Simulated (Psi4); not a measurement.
# BH$_{3}$Cl (charge −1): single-point calculation

- system: BH$_{3}$Cl, charge −1, SMILES [H][B-]([H])([H])Cl
- method: SCS(N)-MP2/heavy-aug-cc-pVDZ, RHF, sfX2C (Psi4 1.11)

The geometry comes from this level: GFN2-xTB (4 decimals).

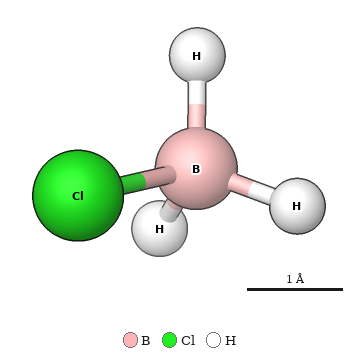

**Figure 1.** The input geometry (ball-and-stick view, seen at a tilt).

Input file (run_ase.py)
```python
import numpy as np
from ase.calculators.psi4 import Psi4
from ase.io import read

atoms = read('bclh3.sdf')
calc = Psi4(atoms=atoms, method='scs(n)-mp2', basis='heavy-aug-cc-pVDZ', memory='1600MB', num_threads=1, charge=-1, multiplicity=1, label='bclh3')
calc.psi4.set_options({'scf_type': 'df', 'freeze_core': True, 'relativistic': 'x2c'})
atoms.calc = calc

print(f'energy: {atoms.get_potential_energy():.6f} eV')
```

File bclh3.sdf
```

     RDKit          3D

  5  4  0  0  0  0  0  0  0  0999 V2000
   -0.0013    0.0016   -0.1670 B   0  0  0  0  0  0  0  0  0  0  0  0
    0.0136   -0.0211    1.7073 Cl  0  0  0  0  0  0  0  0  0  0  0  0
    1.1523    0.0114   -0.5222 H   0  0  0  0  0  0  0  0  0  0  0  0
   -0.5866    1.0057   -0.4970 H   0  0  0  0  0  0  0  0  0  0  0  0
   -0.5780   -0.9976   -0.5211 H   0  0  0  0  0  0  0  0  0  0  0  0
  2  1  1  0
  3  1  1  0
  4  1  1  0
  5  1  1  0
M  CHG  1   1  -1
M  END
$$$$
```

Hardware: 1 thread of Intel Xeon (Sapphire Rapids), 192 GiB of memory available, shared host.

Command:
```bash
python run_ase.py
```

What the program printed
```
Relativistic analytic gradients are not implemented yet, re-routing to finite differences.

   => Loading Basis Set <=

    Name: HEAVY-AUG-CC-PVDZ
    Role: ORBITAL
    Keyword: BASIS

         ---------------------------------------------------------
                                   SCF
                              RHF Reference
                        1 Threads,   1525 MiB Core
         ---------------------------------------------------------

  ==> Geometry <==

    Molecular point group: c1
    Full point group: C1

    Geometry (in Angstrom), charge = -1, multiplicity = 1:

       Center              X                  Y                   Z               Mass
    ------------   -----------------  -----------------  -----------------  -----------------
         B           -0.010460267176     0.015896978897    -1.316174255730    11.009305360000
         CL           0.004439732824    -0.006803021103     0.558125744270    34.968852682000
         H            1.143139732824     0.025696978897    -1.671374255730     1.007825032230
         H           -0.595760267176     1.019996978897    -1.646174255730     1.007825032230
         H           -0.587160267176    -0.983303021103    -1.670274255730     1.007825032230

  Running in c1 symmetry.

  Rotational constants: A =      4.16816  B =      0.41776  C =      0.41775 [cm^-1]
  Rotational constants: A = 124958.40124  B =  12524.26239  C =  12523.92822 [MHz]
  Nuclear repulsion =   42.140360188346421

  Charge       = -1
  Multiplicity = 1
  Electrons    = 26
  Nalpha       = 13
  Nbeta        = 13

  ==> Algorithm <==

  SCF Algorithm Type is DF.
  DIIS enabled.
  MOM disabled.
  Fractional occupation disabled.
  Guess Type is SAD.
  Energy threshold   = 1.00e-08
  Density threshold  = 1.00e-08
  Integral threshold = 1.00e-12

  ==> Primary Basis <==

  Basis Set: HEAVY-AUG-CC-PVDZ
    Blend: HEAVY-AUG-CC-PVDZ
    Number of shells: 29
    Number of basis functions: 65
    Number of Cartesian functions: 69
    Spherical Harmonics?: true
    Max angular momentum: 2

   => Loading Basis Set <=

    Name: (HEAVY-AUG-CC-PVDZ AUX)
    Role: JKFIT
    Keyword: DF_BASIS_SCF

   => Loading Basis Set <=

    Name: (HEAVY-AUG-CC-PVDZ AUX)
    Role: DECON
    Keyword: BASIS_RELATIVISTIC

  ==> Integral Setup <==

  DFHelper Memory: AOs need 0.010 GiB; user supplied 1.118 GiB.
  SCF_SUBTYPE=INCORE selected. In-core MEM_DF algorithm will be used.
  Using in-core AOs.

  ==> MemDFJK: Density-Fitted J/K Matrices <==

    J tasked:                   Yes
    K tasked:                   Yes
    wK tasked:                   No
    Memory [MiB]:              1144
    Algorithm:                 Core
    Schwarz Cutoff:           1E-12
    Mask sparsity (%):       0.0000
    Fitting Condition:        1E-10

   => Auxiliary Basis Set <=

  Basis Set: (HEAVY-AUG-CC-PVDZ AUX)
    Blend: HEAVY-AUG-CC-PVDZ-JKFIT
    Number of shells: 95
    Number of basis functions: 283
    Number of Cartesian functions: 326
    Spherical Harmonics?: true
    Max angular momentum: 3

 OEINTS: Using relativistic (X2C) overlap, kinetic, and potential integrals.
         ------------------------------------------------------------
         Spin-Free X2C Integrals at the One-Electron Level (SFX2C-1e)
         ------------------------------------------------------------

  ==> X2C Options <==

    Computational Basis: HEAVY-AUG-CC-PVDZ
    X2C Basis: (HEAVY-AUG-CC-PVDZ AUX)
    The X2C Hamiltonian will be computed in the X2C Basis

    Comparing only 65 out of 106 elements of H_Dirac

    The 1-norm of |H_X2C - H_Dirac| is: 64.892424422574

    WARNING: The X2C and Dirac Hamiltonians have substatially different eigenvalues!
             This is probably caused by the recontraction of the basis set.

  Minimum eigenvalue in the overlap matrix is 2.2424426579E-03.
  Reciprocal condition number of the overlap matrix is 3.8522556449E-04.
    Using symmetric orthogonalization.

  ==> Pre-Iterations <==

  SCF Guess: Superposition of Atomic Densities via on-the-fly atomic UHF (no occupation information).

   -------------------------
    Irrep   Nso     Nmo
   -------------------------
     A         65      65
   -------------------------
    Total      65      65
   -------------------------

  ==> Iterations <==

                           Total Energy        Delta E     RMS |[F,P]|

   @DF-RHF iter SAD:  -486.57393671906817   -4.86574e+02   0.00000e+00
   @DF-RHF iter   1:  -487.17397938320181   -6.00043e-01   4.00907e-03 ADIIS/DIIS
   @DF-RHF iter   2:  -487.22340333816095   -4.94240e-02   1.54056e-03 ADIIS/DIIS
   @DF-RHF iter   3:  -487.22972187067268   -6.31853e-03   2.55378e-04 ADIIS/DIIS
   @DF-RHF iter   4:  -487.23010689879499   -3.85028e-04   7.33715e-05 DIIS
   @DF-RHF iter   5:  -487.23014348511413   -3.65863e-05   1.26074e-05 DIIS
   @DF-RHF iter   6:  -487.23014434539431   -8.60280e-07   3.09292e-06 DIIS
   @DF-RHF iter   7:  -487.23014439907047   -5.36762e-08   5.85537e-07 DIIS
   @DF-RHF iter   8:  -487.23014440138854   -2.31807e-09   8.97622e-08 DIIS
   @DF-RHF iter   9:  -487.23014440144925   -6.07088e-11   1.26534e-08 DIIS
   @DF-RHF iter  10:  -487.23014440145073   -1.47793e-12   2.33162e-09 DIIS
  Energy and wave function converged.

  ==> Post-Iterations <==

    Orbital Energies [Eh]
    ---------------------

    Doubly Occupied:

       1A   -104.981210     2A    -10.376984     3A     -7.790791
       4A     -7.788942     5A     -7.788942     6A     -7.363252
       7A     -0.851492     8A     -0.477242     9A     -0.282143
      10A     -0.281958    11A     -0.259343    12A     -0.182944
      13A     -0.182803

    Virtual:

      14A      0.179966    15A      0.190708    16A      0.190723
      17A      0.204733    18A      0.296789    19A      0.318739
      20A      0.318745    21A      0.394190    22A      0.426846
      23A      0.426903    24A      0.474380    25A      0.513981
      26A      0.514013    27A      0.556277    28A      0.616878
      29A      0.617021    30A      0.625771    31A      0.684036
      32A      0.703801    33A      0.703999    34A      0.767796
      35A      0.767855    36A      0.841545    37A      0.841569
      38A      0.976855    39A      1.068812    40A      1.069363
      41A      1.155023    42A      1.207917    43A      1.211153
      44A      1.211168    45A      1.331397    46A      1.350973
      47A      1.351078    48A      1.521063    49A      1.677487
      50A      1.677530    51A      1.743070    52A      1.743186
      53A      1.829864    54A      1.830061    55A      1.834680
      56A      1.916066    57A      1.954702    58A      2.169258
      59A      2.169936    60A      2.303291    61A      2.563540
      62A      2.563635    63A      2.774757    64A      2.776255
      65A      2.856387

    Final Occupation by Irrep:
              A
    DOCC [    13 ]
    NA   [    13 ]
    NB   [    13 ]

  @DF-RHF Final Energy:  -487.23014440145073

   => Energetics <=

    Nuclear Repulsion Energy =             42.1403601883464205
    One-Electron Energy =                -761.5249196274403403
    Two-Electron Energy =                 232.1544150376431617
    Total Energy =                       -487.2301444014507297

Computation Completed

Properties will be evaluated at   0.000000,   0.000000,   0.000000 [a0]

Properties computed using the SCF density matrix

 Multipole Moments:

 ------------------------------------------------------------------------------------
     Multipole            Electronic (a.u.)      Nuclear  (a.u.)        Total (a.u.)
 ------------------------------------------------------------------------------------

 L = 1.  Multiply by 2.5417464519 to convert [e a0] to [Debye]
 Dipole X            :          0.0401243           -0.0313821            0.0087422
 Dipole Y            :         -0.0637945            0.0495571           -0.0142374
 Dipole Z            :          4.9839541           -3.9316818            1.0522723
 Magnitude           :                                                    1.0524049

 ------------------------------------------------------------------------------------

	total time  =          1 seconds =       0.02 minutes
   => Loading Basis Set <=

    Name: (HEAVY-AUG-CC-PVDZ AUX)
    Role: DECON
    Keyword: BASIS_RELATIVISTIC

 MINTS: Wrapper to libmints.

   Calculation information:
      Number of threads:                 1
      Number of atoms:                   5
      Number of AO shells:              29
      Number of SO shells:              29
      Number of primitives:             93
      Number of atomic orbitals:        69
      Number of basis functions:        65

      Number of irreps:                  1
      Integral cutoff                 1.00e-12
      Number of functions per irrep: [  65 ]

 OEINTS: Overlap, kinetic, potential, dipole, and quadrupole integrals
         stored in file 35.

      Computing two-electron integrals...done
      Computed 2202311 non-zero two-electron integrals.
        Stored in file 33.

  Module OCC Options:
  ----------------------------------------------------------------------------
  ACTIVE                        => (empty)
  BASIS_RELATIVISTIC            => (empty)
  BENCH                         => (empty)
  CACHELEVEL                    => (empty)
  CCL_ENERGY                    => (empty)
  CC_MAXITER                    => (empty)
  CC_TYPE                       => (empty)
  CEPA_OS_SCALE                 => (empty)
  CEPA_SOS_SCALE                => (empty)
  CEPA_SS_SCALE                 => (empty)
  CEPA_TYPE                     => (empty)
  CI_TYPE                       => (empty)
  CUBEPROP_BASIS_FUNCTIONS      => (empty)
  CUBEPROP_FILEPATH             => (empty)
  CUBEPROP_ISOCONTOUR_THRESHOLD => (empty)
  CUBEPROP_ORBITALS             => (empty)
  CUBEPROP_TASKS                => (empty)
  CUBIC_BASIS_TOLERANCE         => (empty)
  CUBIC_BLOCK_MAX_POINTS        => (empty)
  CUBIC_GRID_OVERAGE            => (empty)
  CUBIC_GRID_SPACING            => (empty)
  CUTOFF                        => (empty)
  DDX                           => (empty)
  DEBUG                         => (empty)
  DERTYPE                       => (empty)
  DF_BASIS_CC                   => (empty)
  DIE_IF_NOT_CONVERGED          => (empty)
  DIIS_MAX_VECS                 => (empty)
  DIIS_MIN_VECS                 => (empty)
  DKH_ORDER                     => (empty)
  DOCC                          => (empty)
  DO_DIIS                       => (empty)
  DO_LEVEL_SHIFT                => (empty)
  DO_SCS                        => (empty)
  DO_SOS                        => (empty)
  E3_SCALE                      => (empty)
  EA_POLES                      => (empty)
  EKT_EA                        => (empty)
  EKT_IP                        => (empty)
  EP_EA_POLES                   => (empty)
  EP_IP_POLES                   => (empty)
  EP_MAXITER                    => (empty)
  EXTERNAL_POTENTIAL_SYMMETRY   => (empty)
  E_CONVERGENCE                 => 1e-06           !
  FREEZE_CORE                   => 1               !
  FREEZE_CORE_POLICY            => (empty)
  FROZEN_DOCC                   => (empty)
  FROZEN_UOCC                   => (empty)
  INTEGRAL_PACKAGE              => (empty)
  IP_POLES                      => (empty)
  LEVEL_SHIFT                   => (empty)
  LITERAL_CFOUR                 => (empty)
  LS_THC_BASIS_TOLERANCE        => (empty)
  LS_THC_DF                     => (empty)
  LS_THC_PRUNING_SCHEME         => (empty)
  LS_THC_RADIAL_POINTS          => (empty)
  LS_THC_SPHERICAL_POINTS       => (empty)
  LS_THC_S_EPSILON              => (empty)
  LS_THC_WEIGHTS_TOLERANCE      => (empty)
  MAT_NUM_COLUMN_PRINT          => (empty)
  MAX_MOGRAD_CONVERGENCE        => (empty)
  MAX_RADIAL_MOMENT             => (empty)
  MBIS_D_CONVERGENCE            => (empty)
  MBIS_MAXITER                  => (empty)
  MBIS_PRUNING_SCHEME           => (empty)
  MBIS_RADIAL_POINTS            => (empty)
  MBIS_SPHERICAL_POINTS         => (empty)
  MOGRAD_DAMPING                => (empty)
  MOLDEN_WITH_VIRTUAL           => (empty)
  MO_MAXITER                    => (empty)
  MO_READ                       => (empty)
  MO_STEP_MAX                   => (empty)
  MO_WRITE                      => (empty)
  MP2_OS_SCALE                  => (empty)
  MP2_SOS_SCALE                 => (empty)
  MP2_SOS_SCALE2                => (empty)
  MP2_SS_SCALE                  => (empty)
  MP2_TYPE                      => (empty)
  MP_TYPE                       => (empty)
  NAT_ORBS                      => (empty)
  NUM_FROZEN_DOCC               => (empty)
  NUM_FROZEN_UOCC               => (empty)
  NUM_GPUS                      => (empty)
  OCC_ORBS_PRINT                => (empty)
  OEPROP                        => (empty)
  OPT_METHOD                    => (empty)
  ORBITAL_OPTIMIZER_PACKAGE     => (empty)
  ORB_OPT                       => FALSE           !
  ORB_RESP_SOLVER               => (empty)
  ORTH_TYPE                     => (empty)
  OS_SCALE                      => (empty)
  PARENT_SYMMETRY               => (empty)
  PCG_BETA_TYPE                 => (empty)
  PCG_CONVERGENCE               => (empty)
  PCG_MAXITER                   => (empty)
  PCM                           => (empty)
  PE                            => (empty)
  PRINT                         => (empty)
  PRINT_NOONS                   => (empty)
  PROPERTIES                    => (empty)
  PROPERTIES_ORIGIN             => (empty)
  PUREAM                        => (empty)
  QC_MODULE                     => (empty)
  RAS1                          => (empty)
  RAS2                          => (empty)
  RAS3                          => (empty)
  RAS4                          => (empty)
  RELATIVISTIC                  => X2C             !
  RELAXED                       => (empty)
  REMP_A                        => (empty)
  RESTRICTED_DOCC               => (empty)
  RESTRICTED_UOCC               => (empty)
  RMS_MOGRAD_CONVERGENCE        => (empty)
  R_CONVERGENCE                 => (empty)
  SCF_TYPE                      => DF              !
  SCREENING                     => (empty)
  SCS_TYPE                      => (empty)
  SOCC                          => (empty)
  SOS_TYPE                      => (empty)
  SPIN_SCALE_TYPE               => SCSN            !
  SS_SCALE                      => (empty)
  SYMMETRIZE                    => (empty)
  TPDM_ABCD_TYPE                => (empty)
  WFN                           => (empty)
  WFN_TYPE                      => OMP2            !
  WRITER_FILE_LABEL             => (empty)
  ZORA_BASIS_TOLERANCE          => (empty)
  ZORA_NR_DEBUG                 => (empty)
  ZORA_PRUNING_SCHEME           => (empty)
  ZORA_RADIAL_POINTS            => (empty)
  ZORA_SPHERICAL_POINTS         => (empty)

 ==============================================================================
 ==============================================================================
 ==============================================================================

                             MP2

 ==============================================================================
 ==============================================================================
 ==============================================================================

	MO spaces per irreps...

	IRREP   FC    OCC   VIR  FV
	==============================
	   A     6     7    52    0
	==============================

	Memory is   1600 MB
	Cost of iabc is      8 MB
	Cost of abcd is     48 MB
	Switching to the incore algorithm for iabc..
	Switching to the incore algorithm for abcd..

	Computing MP2 energy using SCF MOs (Canonical MP2)...
	==============================================================================
	Nuclear Repulsion Energy (a.u.)    :    42.14036018834642
	SCF Energy (a.u.)                  :  -487.23014440145073
	REF Energy (a.u.)                  :  -487.23014440145073
	Alpha-Alpha Contribution (a.u.)    :    -0.03118509174141
	Alpha-Beta Contribution (a.u.)     :    -0.21060560631845
	Beta-Beta Contribution (a.u.)      :    -0.03118509174141
	Scaled_SS Correlation Energy (a.u.):    -0.02079006116094
	Scaled_OS Correlation Energy (a.u.):    -0.25272672758214
	SCS-MP2 Total Energy (a.u.)        :  -487.50366119019378
	SOS-MP2 Total Energy (a.u.)        :  -487.48287112903284
	SCSN-MP2 Total Energy (a.u.)       :  -487.33991592438053
	SCS-MP2-VDW Total Energy (a.u.)    :  -487.53090466927983
	SOS-PI-MP2 Total Energy (a.u.)     :  -487.52499225029658
	MP2 Correlation Energy (a.u.)      :    -0.27297578980127
	MP2 Total Energy (a.u.)            :  -487.50312019125198
	==============================================================================

	total time  =          0 seconds =       0.00 minutes
```

Standard output
```
energy: -13261.194577 eV
```

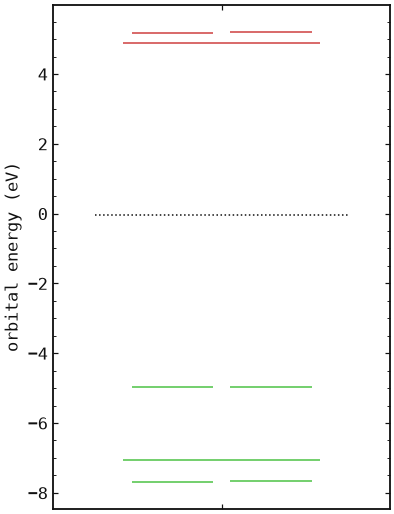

**Figure 2.** Orbital energies near the frontier (SCF reference); the dotted line parts filled from empty levels, and levels within 0.02 eV of each other stand side by side. Highest filled −4.97 eV, lowest empty 4.90 eV, 9.87 eV apart.

Key numbers

- outcome: converged
- total energy: −487.339916 hartree
- SCF energy: −487.230144 hartree
- MP2 energy: −487.503120 hartree
- correlation energy: −0.109772 hartree
- basis functions: 65
- HOMO of the SCF reference: −4.97 eV
- LUMO of the SCF reference: 4.90 eV
- wall time: 4.5 s
- peak memory: 0.34 GiB
